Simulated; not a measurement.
# 2,6-anthracene with thiolate ends, between Au (111) faces with adatoms

Aim: how well does this molecule conduct, and through which levels?

Main program and level: unnamed code; DFT PBE, plane waves, PAW; relaxation of a junction, electrodes held but for their tips, in the first sound run; inputs show where later runs differ.

### Step 1. The structure

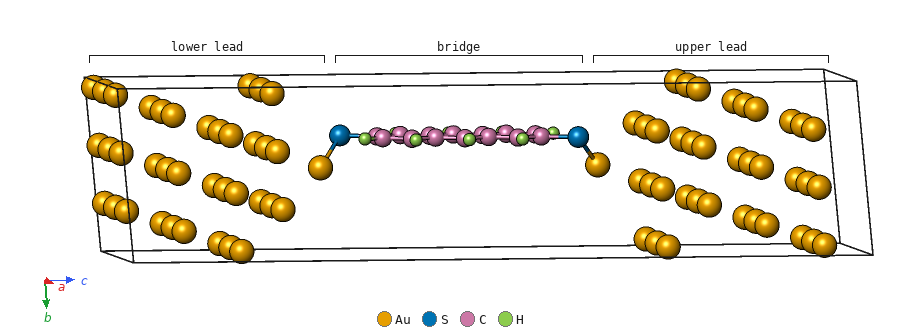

The cell as given, from the side, with the c axis across the page (gold orange, sulfur blue, carbon pink, hydrogen green).

The cell holds 98 atoms: 74 Au, 2 S, 14 C and 8 H. Cell: a = 8.825 Å, b = 8.825 Å, c = 34.046 Å, α = 90.0°, β = 90.0°, γ = 60.0°. Electrodes: Au (111) 3x3 face with an adatom; the apex atoms were set 12.766 Å apart; the free molecule is Sc1ccc2cc3cc(S)ccc3cc2c1. Regions: lower lead, 37 atoms (37 Au); bridge, 24 atoms (2 S, 14 C and 8 H); upper lead, 37 atoms (37 Au). The structure is stacked along c, and the current runs across the ab planes.

### Step 2. Relaxing the junction

The bridge and the electrodes' tips relax, while 72 atoms stay at the lead's spacing, so that the ends still repeat as a lead.

File input.yaml:

```yaml
crystal:
  lattice:
    - [8.8246926292, 0.0, 0.0]
    - [4.4123463146, 7.6424079975, 0.0]
    - [0.0, 0.0, 34.0461443417]
  atoms:
    - { symbol: Au, position: [0.722222222, 0.722222222, 0.0] }
    - { symbol: Au, position: [0.722222222, 0.055555556, 0.0] }
    - { symbol: Au, position: [0.722222222, 0.388888889, 0.0] }
    - { symbol: Au, position: [0.055555556, 0.722222222, 0.0] }
    - { symbol: Au, position: [0.055555556, 0.055555556, 0.0] }
    - { symbol: Au, position: [0.055555556, 0.388888889, 0.0] }
    - { symbol: Au, position: [0.388888889, 0.722222222, 0.0] }
    - { symbol: Au, position: [0.388888889, 0.055555556, 0.0] }
    - { symbol: Au, position: [0.388888889, 0.388888889, 0.0] }
    - { symbol: Au, position: [0.833333333, 0.833333333, 0.070544761] }
    - { symbol: Au, position: [0.833333333, 0.166666667, 0.070544761] }
    - { symbol: Au, position: [0.833333333, 0.5, 0.070544761] }
    - { symbol: Au, position: [0.166666667, 0.833333333, 0.070544761] }
    - { symbol: Au, position: [0.166666667, 0.166666667, 0.070544761] }
    - { symbol: Au, position: [0.166666667, 0.5, 0.070544761] }
    - { symbol: Au, position: [0.5, 0.833333333, 0.070544761] }
    - { symbol: Au, position: [0.5, 0.166666667, 0.070544761] }
    - { symbol: Au, position: [0.5, 0.5, 0.070544761] }
    - { symbol: Au, position: [0.944444444, 0.944444444, 0.141089522] }
    - { symbol: Au, position: [0.944444444, 0.277777778, 0.141089522] }
    - { symbol: Au, position: [0.944444444, 0.611111111, 0.141089522] }
    - { symbol: Au, position: [0.277777778, 0.944444444, 0.141089522] }
    - { symbol: Au, position: [0.277777778, 0.277777778, 0.141089522] }
    - { symbol: Au, position: [0.277777778, 0.611111111, 0.141089522] }
    - { symbol: Au, position: [0.611111111, 0.944444444, 0.141089522] }
    - { symbol: Au, position: [0.611111111, 0.277777778, 0.141089522] }
    - { symbol: Au, position: [0.611111111, 0.611111111, 0.141089522] }
    - { symbol: Au, position: [0.055555556, 0.055555556, 0.211634283] }
    - { symbol: Au, position: [0.055555556, 0.388888889, 0.211634283] }
    - { symbol: Au, position: [0.055555556, 0.722222222, 0.211634283] }
[... 62 atom lines left out ...]
    - { symbol: Au, position: [0.944444444, 0.611111111, 0.929455239] }
    - { symbol: Au, position: [0.944444444, 0.944444444, 0.929455239] }
    - { symbol: Au, position: [0.944444444, 0.277777778, 0.929455239] }
    - { symbol: Au, position: [0.277777778, 0.611111111, 0.929455239] }
    - { symbol: Au, position: [0.277777778, 0.944444444, 0.929455239] }
    - { symbol: Au, position: [0.277777778, 0.277777778, 0.929455239] }
kpoints:
  mp_grid: { grid: [2, 2, 1] }
scf:
  occupations: { method: fermi_dirac, width: 0.1 }
hamiltonian:
  xc: pbe
relax:
  constraints:
    - { sites: [0, 1, 2, 3, 4, 5, 6, 7, 8, 9, 10, 11, 12, 13, 14, 15, 16, 17, 18, 19, 20, 21, 22, 23, 24, 25, 26, 27, 28, 29, 30, 31, 32, 33, 34, 35, 62, 63, 64, 65, 66, 67, 68, 69, 70, 71, 72, 73, 74, 75, 76, 77, 78, 79, 80, 81, 82, 83, 84, 85, 86, 87, 88, 89, 90, 91, 92, 93, 94, 95, 96, 97] }
  f_tol: 0.05
  max_steps: 35
```

Started as:

```console
$ dft run input.yaml --threads 16 --pin off --max-ram 61440MiB --backend cuda --events-out ev --progress --plain --runs-dir out
```

Numbers of over 12 decimals in the logs are rounded to 6 here.

Output:

```text
Engine: dft, aarch64-unknown-linux-gnu
Pseudopotentials: kind: paw
Pseudopotential: Au, paw, valence charge 19, recommended cutoff 420 eV (normal), Au.paw
Pseudopotential: S, paw, valence charge 6, recommended cutoff 420 eV (normal), S.paw
Pseudopotential: C, paw, valence charge 4, recommended cutoff 420 eV (normal), C.paw
Pseudopotential: H, paw, valence charge 1, recommended cutoff 420 eV (normal), H.paw
Functional definition: PBE
  parameter kappa = 0.804
  parameter beta = 0.066725
  exchange = pbe_x(kappa = kappa, mu = beta*pi^2/3)
  correlation = pbe_c(beta = beta)
[...]
Crystal: 98 atoms, lattice volume = 2296.137 Å³
Basis set: ecut = 420 eV, 44831 PW (Γ), exchange–correlation on 120×120×480 points (8 copies of the dense FFT grid, shifted against one another)
Bands: 890, of which v1, the nominal top of the filled ones, is band 741 counted from 1 (740 counted from 0)
Symmetry: 1 space group operations
Space group: P1 (ITA 1), of the structure as read, at distance tolerance 1.3e-4 Å
k-points: 4
Non-local potential: Au, projectors of the file, l = 0: 3, l = 1: 2, l = 2: 2, l = 3: 1
Non-local potential: S, projectors of the file, l = 0: 2, l = 1: 2, l = 2: 2
Non-local potential: C, projectors of the file, l = 0: 2, l = 1: 2, l = 2: 1
Non-local potential: H, projectors of the file, l = 0: 2, l = 1: 1
PAW form: soft (Blöchl's): semilocal exchange-correlation on the pseudo side does not see the compensation charge
PAW one-centre angular grid: Au, 590 points (default); XC on 64 Gauss nodes
PAW one-centre angular grid: S, 110 points (default); XC on 64 Gauss nodes
PAW one-centre angular grid: C, 110 points (default); XC on 64 Gauss nodes
PAW one-centre angular grid: H, 110 points (default); XC on 64 Gauss nodes
Initial density: superposition of atomic densities (neutral atoms: chi_scale 0, normalization atom), corrected by the library's trained network
Initial wavefunctions: pseudopotential atomic-orbital guess
[...]
Functional: x = pbe(κ = 0.804, μ = 0.219515), c = pbe(β = 0.066725)
SCF iter   1: F=—  HF=-978484.945154 eV  |F-HF|=—  |Δ(HF+E_count)|=         —  Δρ=4.43e-3  dr2=1.92e1  ethr=1.77e-3  ⟨swp⟩=6.0  Hψ=13497  notcnv=0  defer=145
preconditioner: auto → LDOS  [metal: Δε(μ)=0.101 eV  Ē_g=9.166 eV  σ=0.100 eV  W_gap=0.24  n_scr=674 (ndim 8)  ℏωp=23.1 eV  f_vac=0.319  D(μ)=40.23/eV (n_scr^D=228)  β→1.0]
SCF iter   2: F=—  HF=-978485.348339 eV  |F-HF|=—  |Δ(HF+E_count)|=   4.03e-1  Δρ=7.08e-3  dr2=2.19e1  ethr=1.30e-3  ⟨swp⟩=1.5  Hψ=4098  notcnv=0  defer=422
[...]
SCF iter   8: F=-978484.530457 eV  HF=-978484.530469 eV  |F-HF|=1.20e-5  |Δ(HF+E_count)|=   1.44e-5  Δρ=1.39e-5  dr2=1.38e-5  ethr=4.22e-9  ⟨swp⟩=2.0  Hψ=11165  notcnv=0
SCF 1 converged in 8 iterations: F = -978484.530457 eV  dr2 = 1.38e-5
  greatest PAW one-centre occupation: 1.000 electrons in one spin orbital (limit 2), on the Au atom at site 63 (counted from 0), in its partial waves of l = 0
relax step   1: F+E_penalty+E_count = -978484.53045664 eV  Δ(F+E_penalty+E_count) = +0.000e0 eV  max|allowed force component| = 1.698e0 eV/Å  Δτ_max = 0.0000 Å  (8 SCF iters, dr2 threshold 6.25e-5 eV, accepted)
[...]
preconditioner: auto → LDOS  [metal: Δε(μ)=0.075 eV  Ē_g=9.258 eV  σ=0.100 eV  W_gap=0.18  n_scr=674 (ndim 8)  ℏωp=23.1 eV  f_vac=0.320  D(μ)=39.14/eV (n_scr^D=228)  β→1.0]
[...]
SCF 2 converged in 6 iterations: F = -978484.775707 eV  dr2 = 6.40e-6
relax step   2: F+E_penalty+E_count = -978484.77570688 eV  Δ(F+E_penalty+E_count) = -2.453e-1 eV  max|allowed force component| = 8.554e-1 eV/Å  Δτ_max = 0.1911 Å  (6 SCF iters, dr2 threshold 1.00e-4 eV, accepted)
[...]
SCF 3 converged in 6 iterations: F = -978484.885844 eV  dr2 = 5.56e-6
relax step   3: F+E_penalty+E_count = -978484.88584425 eV  Δ(F+E_penalty+E_count) = -1.101e-1 eV  max|allowed force component| = 3.963e-1 eV/Å  Δτ_max = 0.0686 Å  (6 SCF iters, dr2 threshold 4.57e-5 eV, accepted)
[...]
SCF 4 converged in 6 iterations: F = -978484.943120 eV  dr2 = 2.43e-5
relax step   4: F+E_penalty+E_count = -978484.94312050 eV  Δ(F+E_penalty+E_count) = -5.728e-2 eV  max|allowed force component| = 1.135e-1 eV/Å  Δτ_max = 0.2000 Å  (6 SCF iters, dr2 threshold 3.37e-5 eV, accepted)
[...]
SCF 5 converged in 10 iterations: F = -978484.979491 eV  dr2 = 3.68e-8
[...]
SCF 7 converged in 8 iterations: F = -978485.024918 eV  dr2 = 2.63e-6
[...]
SCF 9 converged in 9 iterations: F = -978485.046930 eV  dr2 = 6.71e-8
[...]
SCF 11 converged in 9 iterations: F = -978485.051258 eV  dr2 = 3.57e-8
[...]
SCF 13 converged in 9 iterations: F = -978485.053830 eV  dr2 = 4.33e-8
[...]
SCF 15 converged in 5 iterations: F = -978485.057182 eV  dr2 = 2.25e-6
[...]
SCF 17 converged in 10 iterations: F = -978485.065679 eV  dr2 = 4.30e-8
[...]
SCF 19 converged in 8 iterations: F = -978485.074131 eV  dr2 = 8.86e-7
[...]
SCF 21 converged in 5 iterations: F = -978485.078830 eV  dr2 = 3.34e-6
[...]
SCF 23 converged in 5 iterations: F = -978485.080612 eV  dr2 = 6.54e-9
[...]
SCF converged after 10 iterations
[...]
- { symbol: Au, position: [0.492384, 0.503309, 0.274721] }
    - { symbol: S, position: [0.468050, 0.326850, 0.321216] }
    - { symbol: C, position: [0.608012, 0.294809, 0.360050] }
    - { symbol: C, position: [0.731721, 0.354806, 0.359980] }
    - { symbol: C, position: [0.817164, 0.351837, 0.393725] }
    - { symbol: C, position: [0.781363, 0.293734, 0.429922] }
    - { symbol: C, position: [0.836626, 0.323332, 0.465896] }
    - { symbol: C, position: [0.775785, 0.291592, 0.501535] }
    - { symbol: C, position: [0.795562, 0.360282, 0.537204] }
    - { symbol: C, position: [0.709025, 0.355234, 0.571013] }
    - { symbol: C, position: [0.621954, 0.255096, 0.571028] }
    - { symbol: C, position: [0.606780, 0.180787, 0.537107] }
    - { symbol: C, position: [0.672807, 0.205497, 0.500775] }
    - { symbol: C, position: [0.627353, 0.165095, 0.464764] }
    - { symbol: C, position: [0.669409, 0.217455, 0.429182] }
    - { symbol: C, position: [0.588899, 0.215584, 0.393666] }
    - { symbol: S, position: [0.702450, 0.484001, 0.610125] }
    - { symbol: H, position: [0.752919, 0.406927, 0.332784] }
    - { symbol: H, position: [0.908059, 0.401866, 0.393809] }
    - { symbol: H, position: [0.916559, 0.385982, 0.466729] }
    - { symbol: H, position: [0.866560, 0.432112, 0.537514] }
    - { symbol: H, position: [0.564293, 0.243151, 0.598364] }
    - { symbol: H, position: [0.536340, 0.108376, 0.537036] }
    - { symbol: H, position: [0.545142, 0.104943, 0.463946] }
    - { symbol: H, position: [0.498635, 0.164824, 0.393355] }
    - { symbol: Au, position: [0.496485, 0.505262, 0.654858] }
    - { symbol: Au, position: [0.277777778, 0.277778, 0.717820955] }
    - { symbol: Au, position: [0.277777778, 0.611111, 0.717820955] }
    - { symbol: Au, position: [0.277778, 0.944444, 0.717820955] }
    - { symbol: Au, position: [0.611111111, 0.277778, 0.717820955] }
    - { symbol: Au, position: [0.611111111, 0.611111, 0.717820955] }
    - { symbol: Au, position: [0.611111111, 0.944444, 0.717820955] }
    - { symbol: Au, position: [0.944444, 0.277778, 0.717820955] }
    - { symbol: Au, position: [0.944444, 0.611111, 0.717820955] }
    - { symbol: Au, position: [0.944444, 0.944444, 0.717820955] }
    - { symbol: Au, position: [0.388888889, 0.388889, 0.788365717] }
    - { symbol: Au, position: [0.388889, 0.722222, 0.788365717] }
    - { symbol: Au, position: [0.388888889, 0.055555556, 0.788365717] }
    - { symbol: Au, position: [0.722222, 0.388889, 0.788365717] }
    - { symbol: Au, position: [0.722222, 0.722222, 0.788365717] }
    - { symbol: Au, position: [0.722222, 0.055555556, 0.788365717] }
    - { symbol: Au, position: [0.055556, 0.388889, 0.788365717] }
    - { symbol: Au, position: [0.055556, 0.722222, 0.788365717] }
    - { symbol: Au, position: [0.055556, 0.055555556, 0.788365717] }
    - { symbol: Au, position: [0.5, 0.5, 0.858910478] }
    - { symbol: Au, position: [0.500000, 0.833333, 0.858910478] }
    - { symbol: Au, position: [0.5, 0.166667, 0.858910478] }
    - { symbol: Au, position: [0.833333, 0.5, 0.858910478] }
    - { symbol: Au, position: [0.833333, 0.833333, 0.858910478] }
    - { symbol: Au, position: [0.833333, 0.166667, 0.858910478] }
    - { symbol: Au, position: [0.166666667, 0.5, 0.858910478] }
    - { symbol: Au, position: [0.166666667, 0.833333, 0.858910478] }
    - { symbol: Au, position: [0.166666667, 0.166667, 0.858910478] }
    - { symbol: Au, position: [0.611111111, 0.611111, 0.929455] }
    - { symbol: Au, position: [0.611111111, 0.944444, 0.929455] }
    - { symbol: Au, position: [0.611111111, 0.277778, 0.929455] }
    - { symbol: Au, position: [0.944444, 0.611111, 0.929455] }
    - { symbol: Au, position: [0.944444, 0.944444, 0.929455] }
    - { symbol: Au, position: [0.944444, 0.277778, 0.929455] }
    - { symbol: Au, position: [0.277777778, 0.611111, 0.929455] }
    - { symbol: Au, position: [0.277778, 0.944444, 0.929455] }
    - { symbol: Au, position: [0.277777778, 0.277778, 0.929455] }
```

The job ended after 46 s (1 × NVIDIA GB200 with 16 threads of Arm Neoverse V2, shared host; peak memory 1.9 GiB; 2.3 min of CPU time).

Step by step (22 of 24):

| step | energy less that of the first step (eV) | largest force component (eV/Å) |
| --- | --- | --- |
| 1 | 0.0000 | 1.6983 |
| 2 | -0.2453 | 0.8554 |
| 3 | -0.3554 | 0.3963 |
| 4 | -0.4127 | 0.1135 |
| 5 | -0.4490 | 0.1778 |
| 6 | -0.4782 | 0.1612 |
| 8 | -0.5085 | 0.1239 |
| 9 | -0.5165 | 0.0878 |
| 10 | -0.5192 | 0.0660 |
| 11 | -0.5208 | 0.0577 |
| 12 | -0.5218 | 0.0190 |
| 13 | -0.5234 | 0.0359 |
| 14 | -0.5250 | 0.1239 |
| 15 | -0.5267 | 0.0942 |
| 16 | -0.5322 | 0.0686 |
| 17 | -0.5352 | 0.1145 |
| 19 | -0.5437 | 0.0669 |
| 20 | -0.5466 | 0.0762 |
| 21 | -0.5484 | 0.0733 |
| 22 | -0.5502 | 0.0441 |
| 23 | -0.5502 | 0.0442 |
| 24 | -0.5519 | 0.0447 |

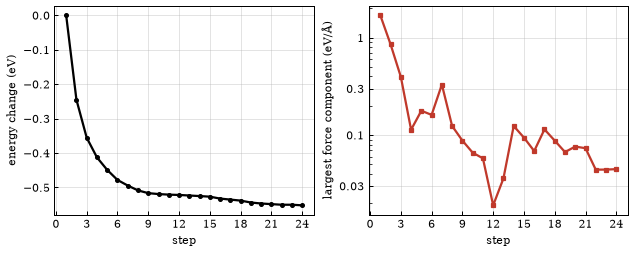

Energy and largest force along the relaxation.

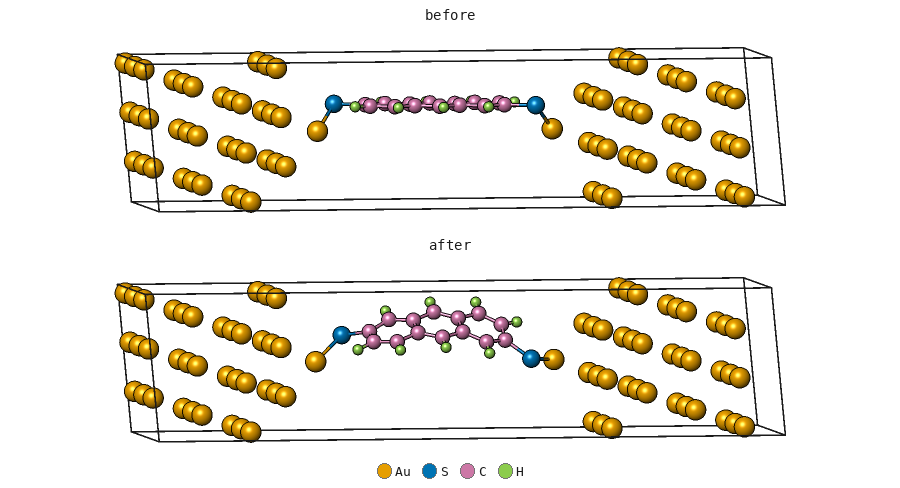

Before and after, at one scale.

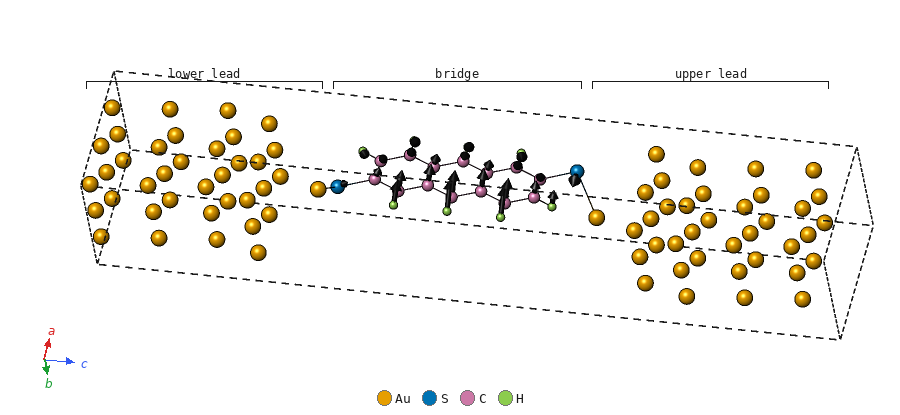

Displacements in the relaxation, scaled; the longest in the cell stands for 2.01 Å.

The atoms that moved most (Å):

| atom | dx | dy | dz | length |
| --- | --- | --- | --- | --- |
| H60 | 1.136 | -1.653 | 0.028 | 2.006 |
| H59 | 1.126 | -1.620 | 0.047 | 1.973 |
| C50 | 1.039 | -1.194 | 0.032 | 1.583 |
| H61 | 0.937 | -1.195 | 0.082 | 1.520 |
| C48 | 0.979 | -1.072 | 0.046 | 1.453 |
| C49 | 0.957 | -0.886 | 0.018 | 1.304 |
| S53 | 0.228 | 1.245 | -0.282 | 1.297 |
| C51 | 0.927 | -0.795 | 0.030 | 1.222 |

This step gave:

| Property | Result |
| --- | --- |
| energy at zero smearing | -978484.4405 eV |

The largest force component on a free atom ends at 0.045 eV/Å, under the limit of 0.05. The apex atoms end 12.94 Å apart, and their nearest bridge atoms lie at 2.30 Å (Au–S) and 2.31 Å (Au–S).

(Continued in part 2 of 3.)

[Logs are printed without paths, hosts, clocks, repeated set-up lines and the standing remarks that a program may print on its own settings, such as how far it seeks lower states.]

[Hosts, paths, dates, database ids (printed as entryN), source tags and the programs' standing remarks are cut or masked in the printed files.]
